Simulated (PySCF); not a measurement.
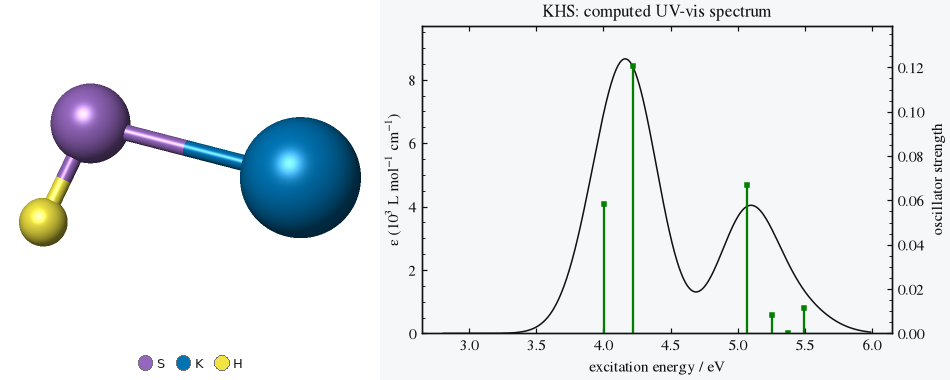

Computed absorption of KHS (metal hydrosulfide), SMILES [SH][K], singlet. Vertical TDDFT excitations, B3LYP/def2-SVPD (IEF-PCM acetonitrile) with PySCF 2.14.0, at a PBE0-D3(BJ)/def2-SVP geometry (no frequency check). Only the first 6 singlet excitations are included; each is broadened by a Gaussian of 1/e half-width 0.30 eV. Sticks give oscillator strengths (right axis).

Q: Which of the computed transitions is the brightest, and what character does the calculation give it?

A: S2 at 4.22 eV (294 nm), f = 0.121, mainly HOMO−1 → LUMO (98 %).

Q: Does any vertical transition fall in the visible?

A: No singlet lies below 3.1 eV (beyond 400 nm), so at this level no vertical transition falls in the visible.

Note: core orbitals are frozen in the response; charge-transfer states, as from a ligand to the metal, come out too low without long-range exact exchange.

The TDDFT B3LYP/def2-SVPD run behind this (3 atoms in its input) took 1.8 s of wall time on one thread of Arm Neoverse N1, with a peak memory of 0.3 GiB. The host was shared with other jobs.
